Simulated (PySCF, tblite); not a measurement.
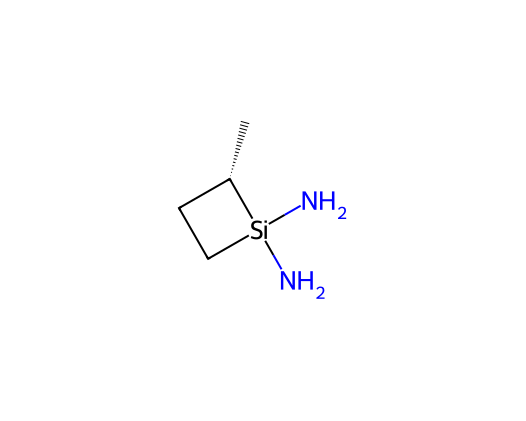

2D structure.

Question: Transcribe the drawing into SMILES.

Answer: C[C@H]1CC[Si]1(N)N

Question: What is the molecular formula?

Answer: C4H12N2Si.

Question: An optimisation with GFN2-xTB gave a structure of which point group?

Answer: C1.

More results for the same structure follow; atom numbers are the same in all pictures, views and colours differ. Computed geometry: GFN2-xTB optimisation. A GFN2-xTB frequency run at this geometry shows a minimum.

### Shape

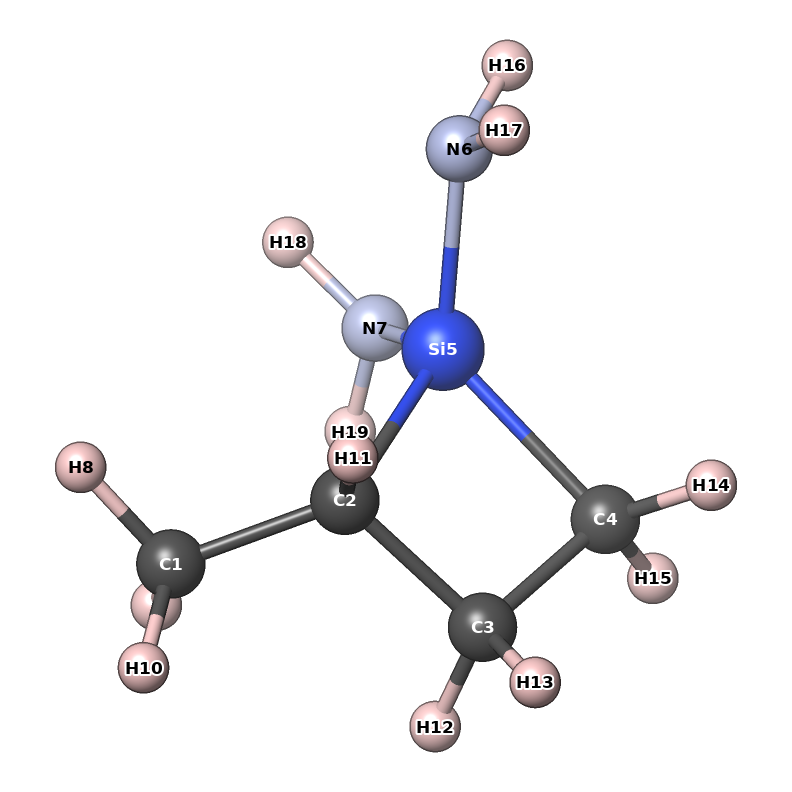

N7 lies behind Si5. The molecule seen a little off the Si5–N7 bond, Si5 in front. Depth is shown by fading: the farther an atom, the more it takes the colour of the background. A GFN2-xTB frequency run at this geometry shows a minimum.

Question: What is the torsion angle N6–Si5–N7–H18? The sign is positive where the front bond must turn clockwise to cover the back bond.

Answer: −41°, synclinal (gauche).

### Ring current

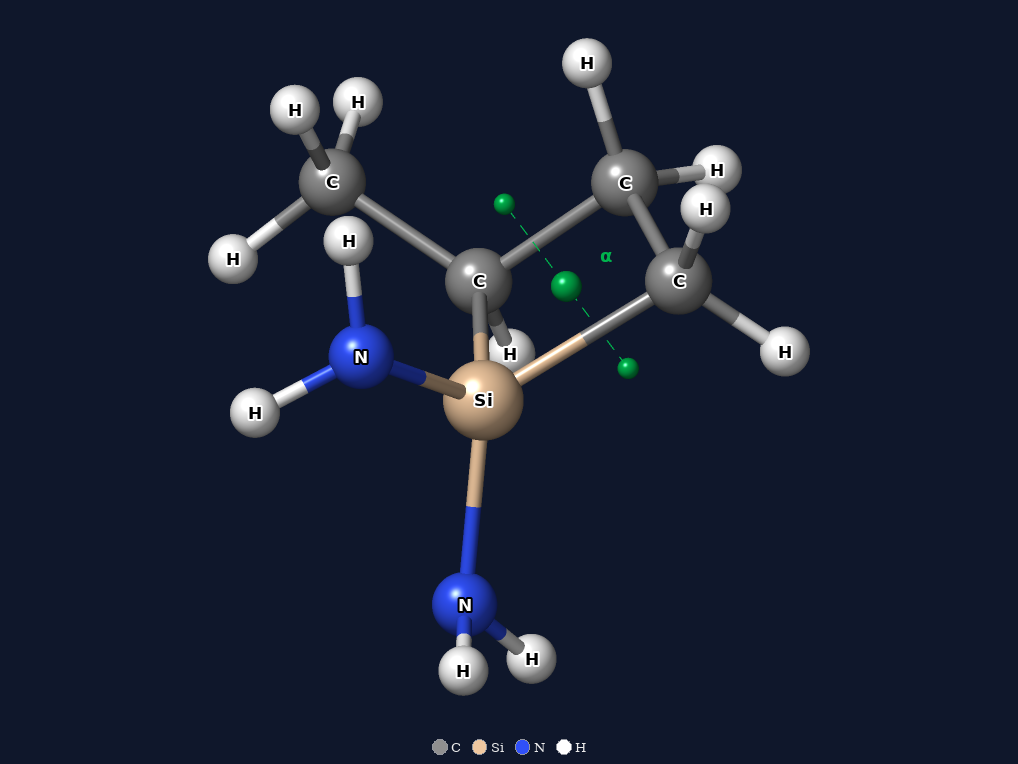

The small points mark where nucleus-independent chemical shifts (NICS) were computed: at the centre of each lettered ring and 1 Å above and below it. A GFN2-xTB frequency run at this geometry shows a minimum. Properties computed with GIAO PBE0/pcSseg-1 NMR shielding, non-relativistic, gas phase (PySCF 2.14.0).

Give NICS(0), NICS(1) and the out-of-plane component NICS(1)zz for each ring (means of the two sides).

```json
{"ring": "α", "members": "C3Si", "NICS(0)": "−1.6", "NICS(1)": "−1.8", "NICS(1)zz": "1.8"}
```

Values in ppm.

### Electronic properties

A GFN2-xTB frequency run at this geometry shows a minimum. Level of theory: PBE0/pcSseg-1, gas phase (PySCF 2.14.0).

Question: Give the dipole moment at this level.

Answer: 0.78 D.

Question: What is the HOMO energy (Kohn–Sham orbital)?

Answer: −6.62 eV.

Question: What is the LUMO energy (Kohn–Sham orbital)?

Answer: 1.06 eV.

### NMR shielding

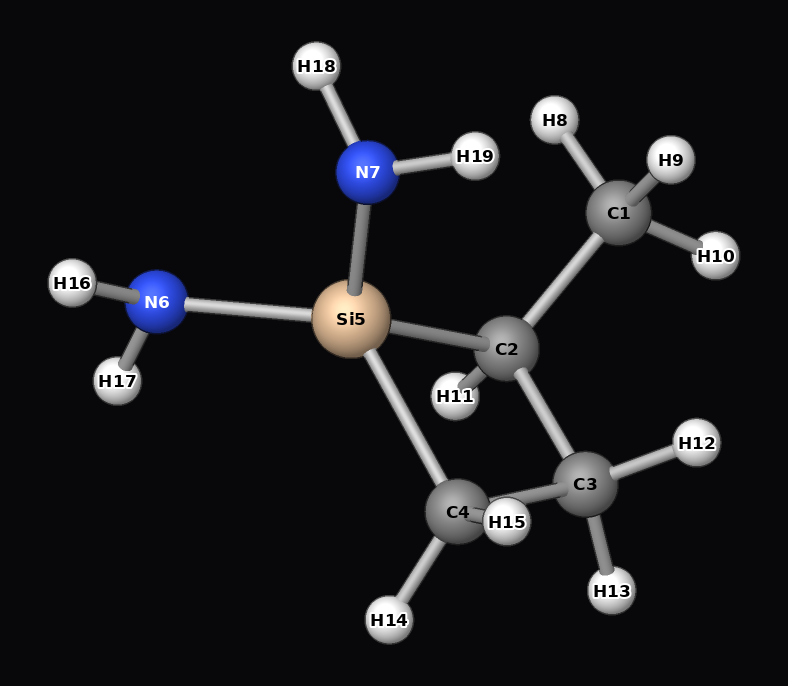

The questions are on isotropic NMR shieldings of the N atoms. A GFN2-xTB frequency run at this geometry shows a minimum. Method: GIAO PBE0/pcSseg-1 NMR shielding, non-relativistic, gas phase (PySCF 2.14.0).

Give the isotropic NMR shieldings of the N atoms atom by atom.

| atom | σ (ppm) |
| --- | --- |
| N6 | 241.3 |
| N7 | 249.9 |

### Quadrupole coupling

A GFN2-xTB frequency run at this geometry shows a minimum. Electric field gradients from the ground-state density, PBE0/pcSseg-1 (PySCF 2.14.0), non-relativistic apart from any core potentials.

Give the largest field-gradient component, the quadrupole coupling constant and the asymmetry for 14N at N6 (Q = 20.44 mb), 14N at N7 (Q = 20.44 mb), 2H at H8 (Q = 2.86 mb), 2H at H9 (Q = 2.86 mb), 2H at H10 (Q = 2.86 mb), 2H at H11 (Q = 2.86 mb).

| atom | V_zz (a.u.) | e²qQ/h (MHz) | η |
| --- | --- | --- | --- |
| N6 | −0.881 | −4.23 | 0.38 |
| N7 | −0.879 | −4.22 | 0.38 |
| H8 | 0.316 | 0.213 | 0.01 |
| H9 | 0.315 | 0.212 | 0.02 |
| H10 | 0.312 | 0.210 | 0.01 |
| H11 | 0.313 | 0.211 | 0.05 |

The geometry is semi-empirical. Around Si such bond lengths and angles can be off by a tenth of an ångström or more and by several degrees, and values that hang on the shape move with them.

Wall-clock with 19 atoms in the input: PBE0/pcSseg-1 NMR shielding in PySCF, 1.9 min, on one thread of Intel Xeon at 2.5 GHz. Time covers all that its run computed. The hosts were shared with other jobs, which can slow a run.
